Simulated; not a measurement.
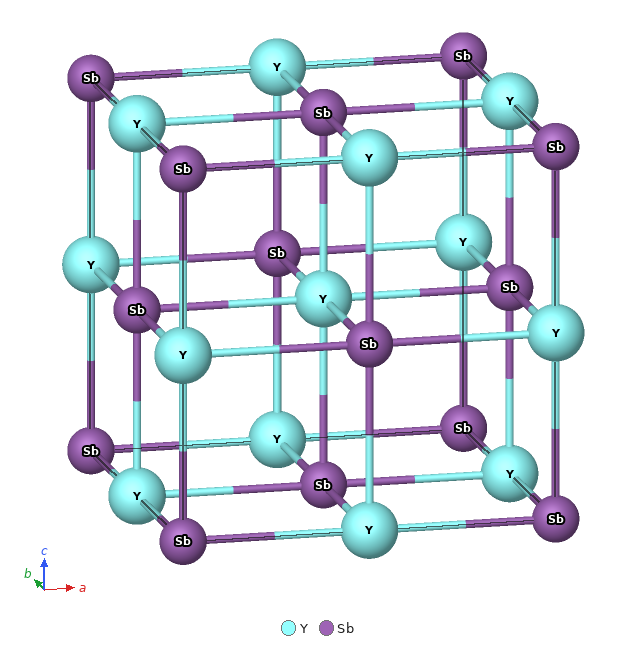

A ball-and-stick picture of a crystal structure, seen slightly off an axis. The conventional unit cell is drawn as a box.

YSb, space group Fm-3m (No. 225), a = 6.19 Å, b = 6.19 Å, c = 6.19 Å, α = 90.00°, β = 90.00°, γ = 90.00°.

All computed values are from DFT PBEsol, scalar-relativistic, plane waves, PAW. Settings: wavefunction cutoff 420 eV, k-points about 0.18 Å⁻¹ apart, Gaussian smearing of 0.05 eV, no spin polarisation.

### What is the electronic character?

A metal: bands cross the Fermi level.

### Give the pressure and its sign.

The computed pressure is -2.2 GPa (stretched: it would shrink).

Source of the structure: a structure type known for this compound. Earlier steps of the study may have refined or changed the cell and positions. A calculation with the program used it as input.

Time and hardware: the PBEsol single point behind this (2 atoms in its input) needed 5.4 s (wall time) on 4 threads of Intel Xeon at 2.5 GHz (Skylake/Cascade Lake), with a peak memory of 0.42 GiB. The host was shared, so the time is rough. The program was a development build.
